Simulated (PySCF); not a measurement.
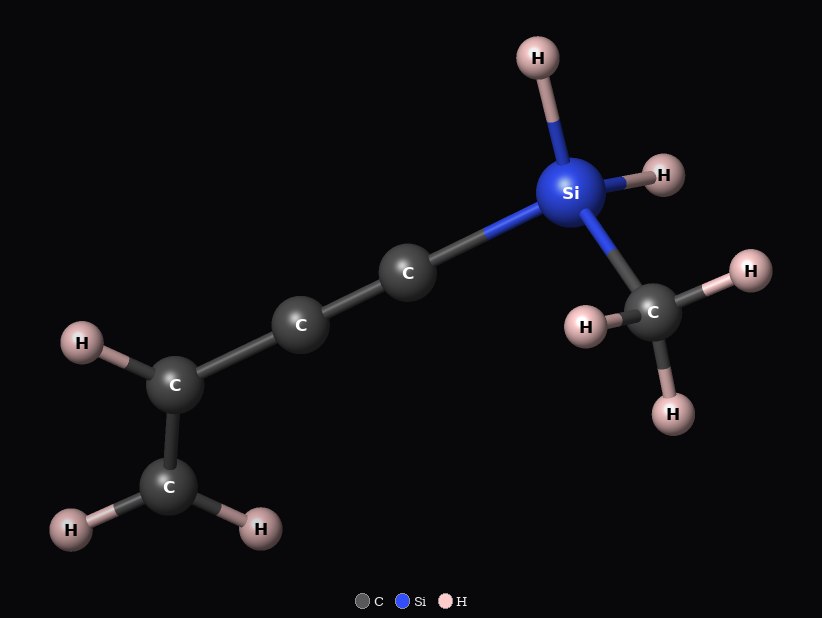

The computed structure is the end point of a GFN2-xTB optimisation. No frequency run is at hand to confirm it as a minimum.

**Count the atoms of each element.**

C₅H₈Si, 14 atoms: 5 carbon, 8 hydrogen and 1 silicon.

**Describe its rings.**

It has no ring.

**How many bonds of each kind are drawn?**

6 C–H, 3 C–C, 2 C–Si, 2 Si–H.

More results for the same structure follow; atom numbers are the same in all pictures, views and colours differ.

## Symmetry

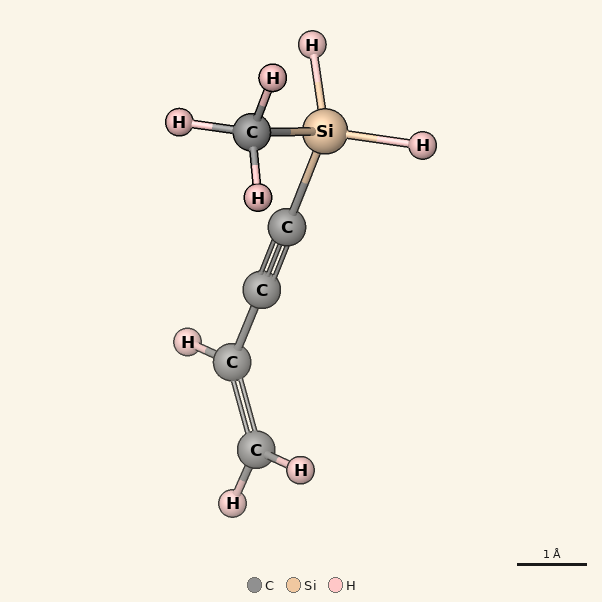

Depth is shown by fading: the farther an atom, the more it takes the colour of the background. No frequency run is at hand to confirm it as a minimum. Masses are those of the most abundant isotopes; constants are for the rigid equilibrium geometry.

**What kind of rotor is it, and what are its rotational constants in cm⁻¹?**

An asymmetric top (C1): A = 0.305, B = 0.0337, C = 0.0321 cm⁻¹. Ray's parameter κ is −0.99, close to the prolate limit.

## NMR shielding

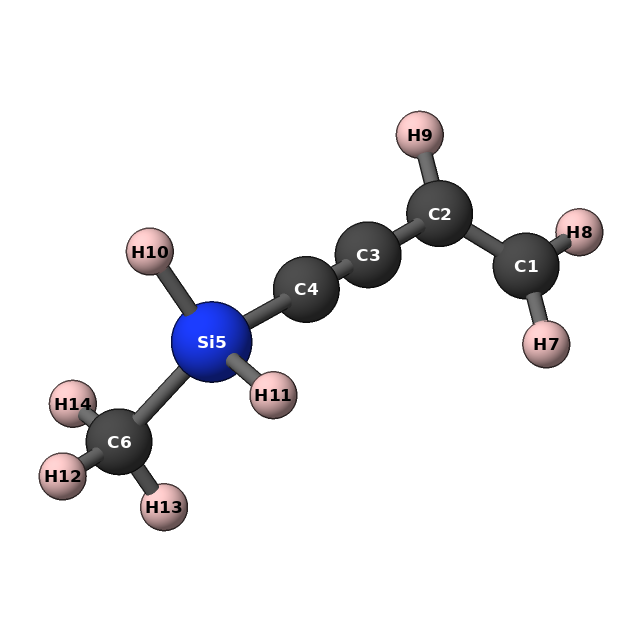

No frequency run is at hand to confirm it as a minimum. Level of theory: GIAO PBE0/pcSseg-1 NMR shielding, non-relativistic, gas phase (PySCF 2.14.0). Principal shieldings σ11 ≤ σ22 ≤ σ33, span Ω = σ33 − σ11, skew κ = 3(σiso − σ22)/Ω.

Give the shielding tensors of the Si atoms.

```tsv
atom	σ11	σ22	σ33	σiso	Ω	κ
Si5	394.9	410.6	450.6	418.7	55.7	0.44
```

Shieldings and span in ppm.

## Dipole moment

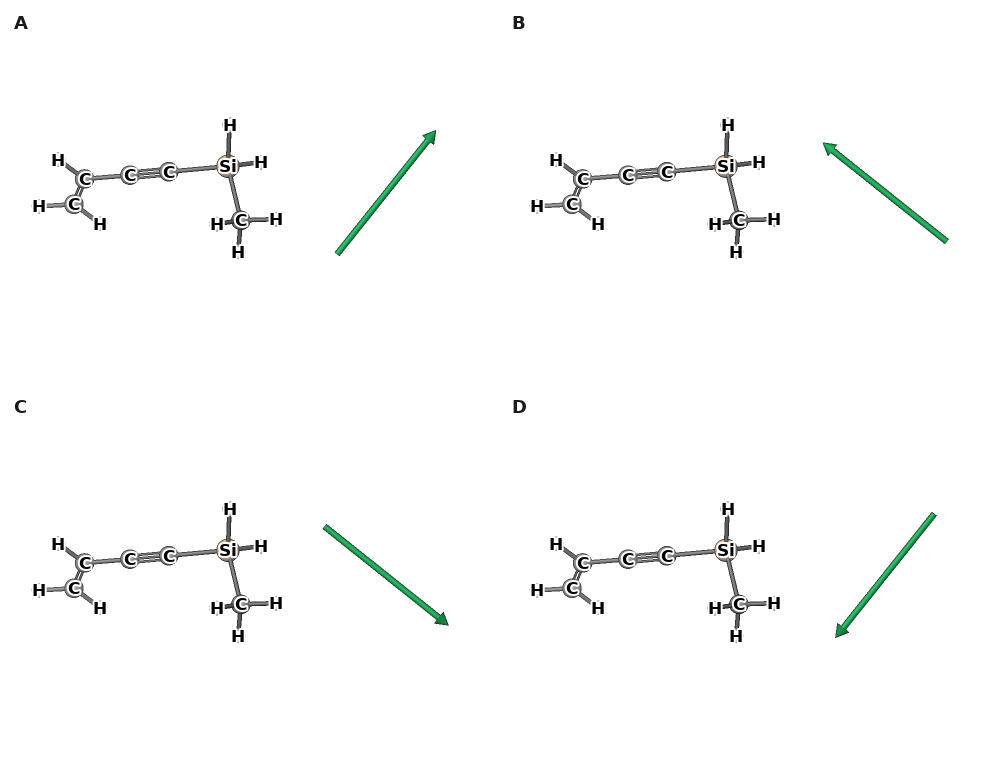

The same molecule four times, each with an arrow. No frequency run is at hand to confirm it as a minimum. Properties computed with CAM-B3LYP/def2-SVPD, gas phase (PySCF 2.14.0).

**Which arrow points along the dipole moment, from the negative to the positive end?**

D. The dipole moment is 0.74 D.

## Polarisability

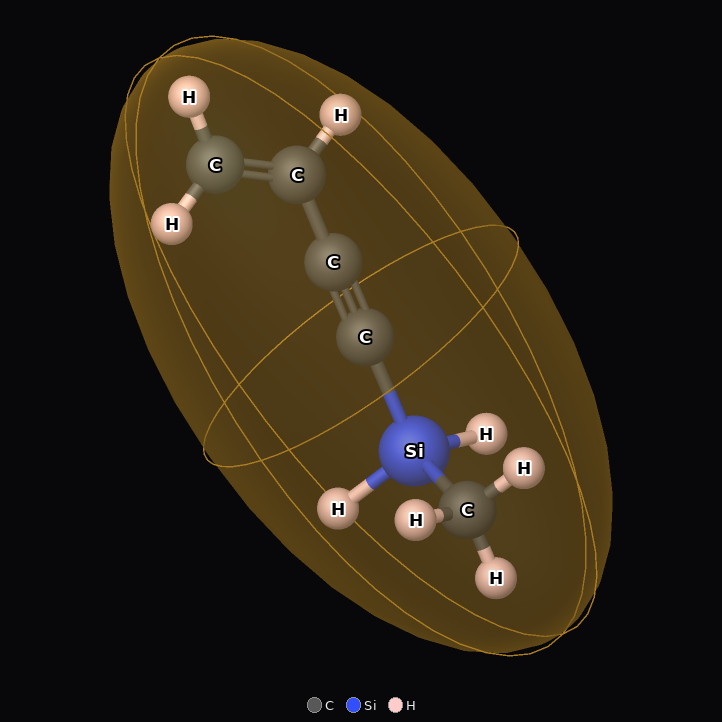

The ellipsoid shows the static dipole polarisability: its half-axes are proportional to the principal values. No frequency run is at hand to confirm it as a minimum. Computed with CAM-B3LYP/def2-SVPD (PySCF 2.14.0).

**How large and how anisotropic is the polarisability?**

Principal values 67.8, 72.6, 135.0 bohr³; mean 91.8 bohr³ (13.60 Å³); anisotropy 65.0 bohr³, so the longest axis is 1.99 times the shortest.

## Excitation

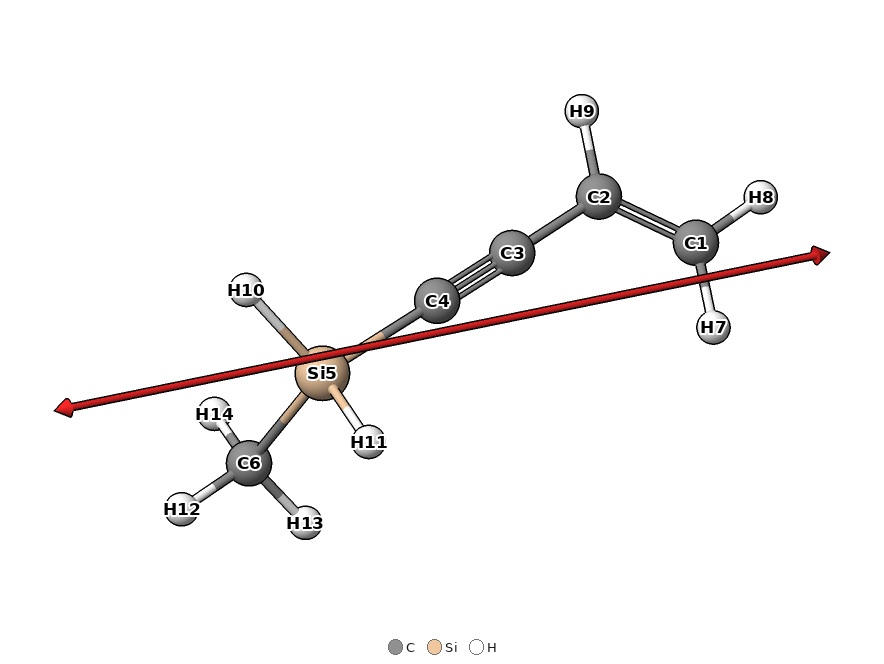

The double arrow shows the direction of the transition dipole to excited singlet state 5 (its length means nothing). No frequency run is at hand to confirm it as a minimum. Method: TDDFT CAM-B3LYP/def2-SVPD, vertical, gas phase, core orbitals frozen in the response (PySCF 2.14.0).

**Where does the transition lie, and how strong is it?**

7.27 eV (171 nm), oscillator strength 0.74, of mixed character, with the largest part HOMO−1 → LUMO+2 (weight 0.26); transition dipole 5.17 D.

The geometry is semi-empirical. Around Si such bond lengths and angles can be off by a tenth of an ångström or more and by several degrees, and values that hang on the shape move with them.

Wall times with 14 atoms in the input: PBE0/pcSseg-1 NMR shielding, 61 s; TDDFT CAM-B3LYP/def2-SVPD, 73 s. They ran on one thread of Intel Xeon at 2.5 GHz. This isn't a like-for-like benchmark. The hosts were shared, so the times are rough.
